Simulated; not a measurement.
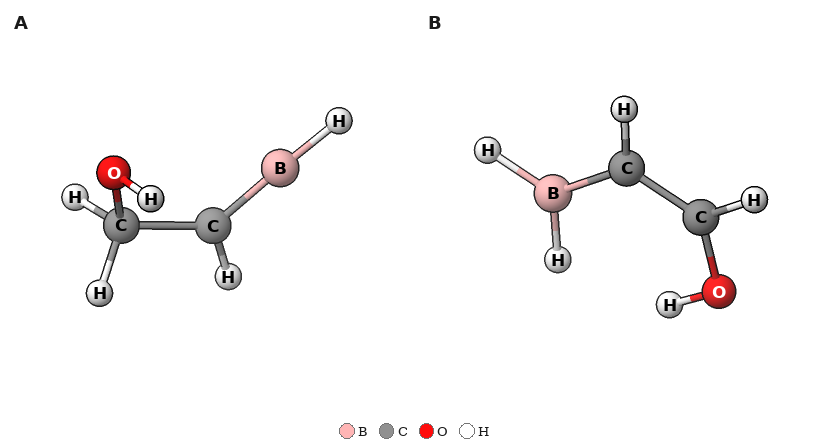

2 stationary structures of one formula. Geometries: PBE0-D4/def2-TZVP. Electronic energies: ωB97M-V/def2-TZVPP, without zero-point energy. No frequency run is at hand to confirm each as a minimum. Each is one conformer, not always the lowest.

Question: Which structure is the most stable?

Answer: B is lowest; A lies 1.328 eV above it.

Give E(B) − E(A) in eV at these levels too: PBE0-D4/def2-TZVPP; PBE-D4/def2-TZVPP; RHF-CCSD(T) (frozen core)/def2-TZVPP; r2SCAN-D4/def2-TZVPP; ωB97M-V/def2-TZVPP; PBE0-D4/def2-TZVP; B3LYP-D4/def2-TZVPP.

```json
{"level": "PBE0-D4/def2-TZVPP", "E(B) − E(A) (eV)": "−1.396"}
{"level": "PBE-D4/def2-TZVPP", "E(B) − E(A) (eV)": "−1.432"}
{"level": "RHF-CCSD(T) (frozen core)/def2-TZVPP", "E(B) − E(A) (eV)": "−1.320"}
{"level": "r2SCAN-D4/def2-TZVPP", "E(B) − E(A) (eV)": "−1.441"}
{"level": "ωB97M-V/def2-TZVPP", "E(B) − E(A) (eV)": "−1.328"}
{"level": "PBE0-D4/def2-TZVP", "E(B) − E(A) (eV)": "−1.401"}
{"level": "B3LYP-D4/def2-TZVPP", "E(B) − E(A) (eV)": "−1.400"}
```

Timing: 14 timed runs behind this (inputs of 9 atoms) took 2.1 to 67 s of wall time each (median 4.3 s), on 2 threads of Arm Neoverse V1. Among them: PBE-D4/def2-TZVPP (2 runs), 2.1 to 2.2 s each; CCSD(T)/def2-TZVPP (2 runs), 65 to 67 s each. This isn't a like-for-like benchmark. The hosts were shared, and the program was a development build.
